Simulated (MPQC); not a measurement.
# BHCl2 (SMILES [H]B(Cl)Cl): levels of theory compared

Aim: a comparison of 3 runs (HF/def2-SVP, BLYP/3-21G, PBE0/def2-SVP) of BHCl2. 

The results are computed with MPQC 2.3.1.

## 1. The structure to begin with

BHCl2: 4 atoms, total charge 0, spin state singlet. As SMILES, `[H]B(Cl)Cl`. The shape is that of a GFN2-xTB optimisation.

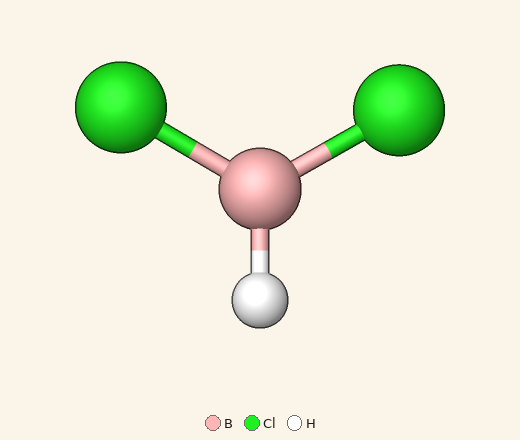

The structure, seen from a chosen angle (boron pink, chlorine green, hydrogen white).

## 2. Energy and forces at HF/def2-SVP (run 1)

The input, mol.in:

```
% emacs should use -*- KeyVal -*- mode
molecule<Molecule>: (
    symmetry = c1
    unit = bohr
    { atoms geometry } = {
        B  [ -0.12712188  -0.21231073   0.00219208 ]
        Cl [ 3.08665975  -0.27544648   0.02377275 ]
        Cl [ -1.68854588   2.59897813  -0.03305131 ]
        H  [ -1.27099200  -2.11122092   0.00708647 ]
    }
)
basis<GaussianBasisSet>: (
    name = "def2-SVP"
    molecule = $:molecule
    basisdir = "."
    puream = yes
)
mpqc: (
    checkpoint = no
    savestate = no
    restart = no
    do_energy = yes
    do_gradient = yes
    optimize = no
    mole<CLHF>: (
        molecule = $:molecule
        basis = $:basis
        total_charge = 0
        memory = 1000000000
        print_evals = yes
        print_npa = yes
        maxiter = 120
        value_accuracy = 1e-08
        guess_wavefunction<CLHF>: (
            molecule = $:molecule
            total_charge = 0
            memory = 1000000000
            value_accuracy = 1e-3
            basis<GaussianBasisSet>: (
                name = "STO-3G"
                molecule = $:molecule
            )
        )
    )
)
```

The basis set def2-SVP is read from a file made from the Basis Set Exchange's data (not shown).

Launch:

```sh
$ mpqc mol.in > mol.out
```

Standard output:

```text
MPQC: Massively Parallel Quantum Chemistry
[...]
      CLSCF::init: total charge = 0
[...]
      nbasis = 24
[...]
      iter     1 energy = -933.6479593839 delta = 5.20964e-01
[...]
  LUMO is    21   A =   0.090780
  total scf energy = -944.0326233611
[...]
Value of the MolecularEnergy: -944.0326233611
  Gradient of the MolecularEnergy:
      1    0.0093584848
      2    0.0147898893
      3    0.0001165792
      4   -0.0299907448
      5    0.0028039241
      6   -0.0002803946
      7    0.0163024613
      8   -0.0248262086
      9    0.0002684037
     10    0.0043297988
     11    0.0072323952
     12   -0.0001045883
[...]
      symmetry = c1
[...]
```

It took 2 s on 1 thread of Arm Neoverse V2, shared host; peak memory 0.13 GiB.

## 3. Energy and forces at BLYP/3-21G (run 2)

The input, mol.in:

```
% emacs should use -*- KeyVal -*- mode
molecule<Molecule>: (
    symmetry = c1
    unit = angstrom
    { atoms geometry } = {
        B  [ -0.067270 -0.112350 0.001160 ]
        Cl [ 1.633390 -0.145760 0.012580 ]
        Cl [ -0.893540 1.375320 -0.017490 ]
        H  [ -0.672580 -1.117210 0.003750 ]
    }
)
basis<GaussianBasisSet>: (
    name = "3-21G"
    molecule = $:molecule
    basisdir = "."
    puream = yes
)
mpqc: (
    checkpoint = no
    savestate = no
    restart = no
    do_energy = yes
    do_gradient = yes
    optimize = no
    mole<CLKS>: (
        molecule = $:molecule
        basis = $:basis
        total_charge = 0
        memory = 1000000000
        print_evals = yes
        print_npa = yes
        maxiter = 120
        value_accuracy = 1e-08
        functional<StdDenFunctional>: ( name = "BLYP" )
        integrator<RadialAngularIntegrator>: ( grid = xfine )
        guess_wavefunction<CLHF>: (
            molecule = $:molecule
            total_charge = 0
            memory = 1000000000
            value_accuracy = 1e-3
            basis<GaussianBasisSet>: (
                name = "3-21G"
                molecule = $:molecule
            )
        )
    )
)
```

The basis set 3-21G is read from a file made from the Basis Set Exchange's data (not shown).

Launch:

```sh
$ mpqc mol.in > mol.out
```

Standard output:

```text
MPQC: Massively Parallel Quantum Chemistry
[...]
      CLSCF::init: total charge = 0
[...]
      nbasis = 37
[...]
      iter     1 energy = -938.6616846684 delta = 2.88432e-01
[...]
  Integrated electron density error = 0.001502913896
  iter     1 energy = -941.2736399302 delta = 2.99613e-01
  Integrated electron density error = 0.000051400831
  iter     2 energy = -941.2808384710 delta = 1.75948e-02
[...]
  Integrated electron density error = -0.000000902622
  iter    11 energy = -941.2915929667 delta = 2.86648e-07
  Integrated electron density error = -0.000000902620
  iter    12 energy = -941.2915929667 delta = 1.52525e-07
  Integrated electron density error = -0.000000902619
  iter    13 energy = -941.2915929667 delta = 2.10260e-08
[...]
  LUMO is    21   A =  -0.088636
  total scf energy = -941.2915929667
[...]
  Integrated electron density error = -0.000000904102
  Total Gradient:
[...]
Value of the MolecularEnergy: -941.2915929667
  Gradient of the MolecularEnergy:
      1    0.0165029131
      2    0.0267167053
      3    0.0000310998
      4   -0.0486265111
      5    0.0065085554
      6   -0.0004275838
      7    0.0283059992
      8   -0.0395933385
      9    0.0004866347
     10    0.0038175988
     11    0.0063680777
     12   -0.0000901507
[...]
        symmetry = c1
[...]
```

Run time: 6.3 s. Hardware: 1 thread of Arm Neoverse V2, shared host.

## 4. Energy and gradient at PBE0/def2-SVP (run 3)

The input, input.in:

```
% emacs should use -*- KeyVal -*- mode
molecule<Molecule>: (
   symmetry = c1
   unit = angstrom
   { atoms geometry } = {
      B  [ -0.067270 -0.112350 0.001160 ]
      Cl [ 1.633390 -0.145760 0.012580 ]
      Cl [ -0.893540 1.375320 -0.017490 ]
      H  [ -0.672580 -1.117210 0.003750 ]
   }
)
basis<GaussianBasisSet>: (
   name = "def2-SVP"
   molecule = $:molecule
   basisdir = "."
   puream = yes
)
mpqc: (
   checkpoint = no
   savestate = no
   restart = no
   do_energy = yes
   do_gradient = yes
   optimize = no
   mole<CLKS>: (
      molecule = $:molecule
      basis = $:basis
      total_charge = 0
      memory = 1000000000
      print_evals = yes
      print_npa = yes
      maxiter = 120
      value_accuracy = 1e-08
      functional<SumDenFunctional>: (
         a0 = 0.25
         coefs = [ 0.75 1 ]
         funcs: [ <PBEXFunctional>: () <PBECFunctional>: () ]
      )
      integrator<RadialAngularIntegrator>: ( grid = xfine )
      guess_wavefunction<ExtendedHuckelWfn>: (
         molecule = $:molecule
         total_charge = 0
         multiplicity = 1
         basis<GaussianBasisSet>: (
            name = "STO-3G"
            molecule = $:molecule
         )
      )
   )
)
```

The basis set def2-SVP is read from a file made from the Basis Set Exchange's data (not shown).

Launch:

```sh
$ mpqc input.in > input.out
```

Standard output:

```text
MPQC: Massively Parallel Quantum Chemistry
[...]
  CLSCF::init: total charge = 0
[...]
  nbasis = 55
[...]
  Integrated electron density error = 0.001167850555
  iter     1 energy = -943.5880689712 delta = 2.06978e-01
  Integrated electron density error = -0.000003000685
  iter     2 energy = -945.1992157056 delta = 5.55201e-02
[...]
  Integrated electron density error = -0.000000115055
  iter    10 energy = -945.2760693232 delta = 6.42115e-07
  Integrated electron density error = -0.000000115049
  iter    11 energy = -945.2760693231 delta = 1.23476e-07
  Integrated electron density error = -0.000000115049
  iter    12 energy = -945.2760693231 delta = 2.43857e-08
[...]
  LUMO is    21   A =  -0.048810
  total scf energy = -945.2760693231
[...]
  Integrated electron density error = -0.000000117776
  Total Gradient:
[...]
Value of the MolecularEnergy: -945.2760693231
  Gradient of the MolecularEnergy:
      1    0.0032412713
      2    0.0046797047
      3    0.0001282089
      4   -0.0228733478
      5    0.0019640668
      6   -0.0002193119
      7    0.0122390169
      8   -0.0189534237
      9    0.0001972375
     10    0.0073930596
     11    0.0123096522
     12   -0.0001061345
[...]
        symmetry = c1
[...]
```

It took 14 s on 1 thread of Arm Neoverse V2, shared host; peak memory 0.14 GiB.

## 5. All runs side by side

| run | level | starting guess | integration grid | energy (Eh) | HOMO energy (eV) | LUMO energy (eV) | HOMO–LUMO gap (eV) | wall time |
| --- | --- | --- | --- | --- | --- | --- | --- | --- |
| 1 | HF/def2-SVP | STO-3G | – | -944.032623 | -12.49 | 2.47 | 14.96 | 2 s |
| 2 | BLYP/3-21G | 3-21G | xfine | -941.291593 | -7.76 | -2.41 | 5.35 | 6.3 s |
| 3 | PBE0/def2-SVP | huckel STO-3G | xfine | -945.276069 | -9.09 | -1.33 | 7.76 | 14 s |

## 6. Summary of results

| quantity | value |
| --- | --- |
| run 3: total energy | -945.27607 Eh |
| run 3: HOMO energy | -9.09 eV |
| run 3: LUMO energy | -1.33 eV |
| run 3: HOMO–LUMO gap | 7.76 eV |
| run 3: largest force on an atom | 1.181 eV/Å |

**Reading.** The HOMO–LUMO gap runs from 5.35 eV (BLYP/3-21G) to 14.96 eV (HF/def2-SVP). The two ends differ in method and basis. Totals of different functionals can't be ranked against each other. All runs together took 22 s, the longest 14 s.
